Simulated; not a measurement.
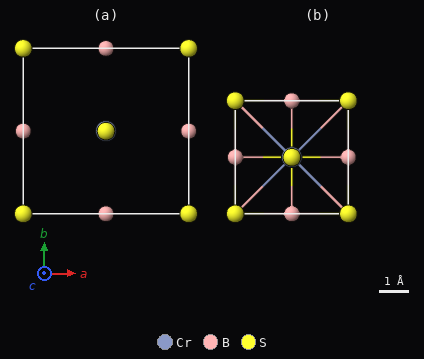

The structure of solid CrB3S2 (a generated structure, set up in P4/mmm) (coarse preliminary run) before (left) and after (right) a relaxation, at one scale.

A ball-and-stick model of the cell of the calculation, seen along the c axis.

The calculation used DFT PBE, scalar-relativistic, plane waves, PAW. Set-up: plane-wave cutoff 420 eV; k-point mesh 4 × 4 × 4; occupations gaussian; smearing width 0.1 eV; collinear spin; cell and atoms relaxed; force threshold 0.04 eV/Å; at most 70 steps.

> Describe what moved and what it gained.

Over 8 accepted moves (9 points after the start) the energy falls by 932 meV per atom. All forces vanish by symmetry, so only the cell relaxes. Pressure: −1.11 GPa at the start and 0.12 GPa at the end. The SCF was repeated once at an unchanged geometry on a basis and grid sized afresh for the cell, which shifted the energy by 0.6 meV per atom at most. The atoms keep their places relative to the cell (all moves are under 0.005 Å). The volume changes by −49.3 %, with a = b 5.845 → 3.997 Å (−31.6 %), c 4.085 → 4.431 Å (+8.5 %). Near-neighbour distances that change, for instance: S–S 4.133 → 2.826 Å, B–Cr 4.133 → 2.826 Å, B–S 2.922 → 1.998 Å, B–S 2.042 → 2.215 Å. New bonds form: B–S (2.92 → 2.00 Å). The space group stays P4/mmm (No. 123). Cost: 81 s on 1 thread of Intel(R) Xeon(R) Platinum 8375C CPU @ 2.90GHz (Ice Lake), with other jobs on the host, peak memory 0.52 GiB.

Limits of the set-up: the k-point mesh is coarse for a cell with partly filled bands.
